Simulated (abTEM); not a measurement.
# Electron beams through Ca₃SnO along [001]

Ca₃SnO in the cubic space group Pm3̄m, a = 4.852 Å. A parallel beam of 100 keV electrons enters along [001]; the intensities behind ever thicker crystals come from a multislice simulation (abTEM), averaged over 3 snapshots of vibrating atoms. Each diffracted beam stands for itself alone; its equivalents by symmetry are as strong.

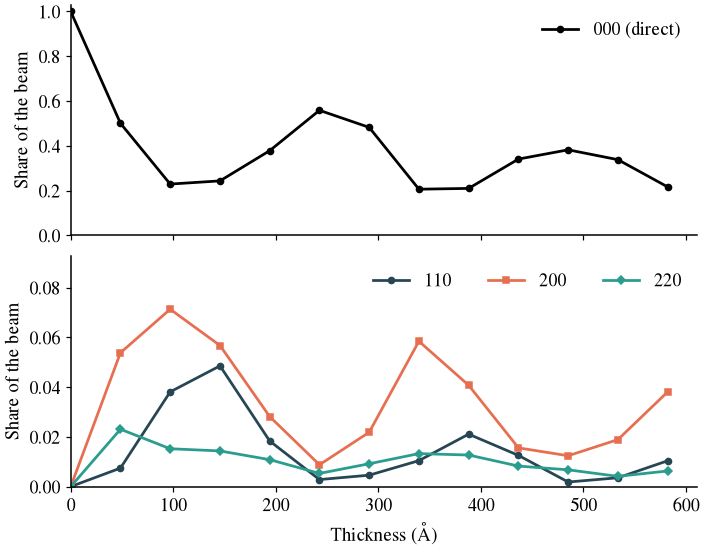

The direct beam falls to 23 % near 97 Å and is back at 56 % near 243 Å. This swing comes from repeated scattering: what leaves the direct beam returns to it further down. The strongest diffracted beam, 200, reaches 7.1 % at 97 Å. The potential includes the change by bonding. With free atoms instead, the largest difference among the thicknesses shown is on 000 at 437 Å: 30.3 instead of 34.1 %.

The run (abTEM, diffraction pattern, Ca3SnO) took 69 s on 1 thread of Intel Xeon at 2.60GHz (Ice Lake), shared host.
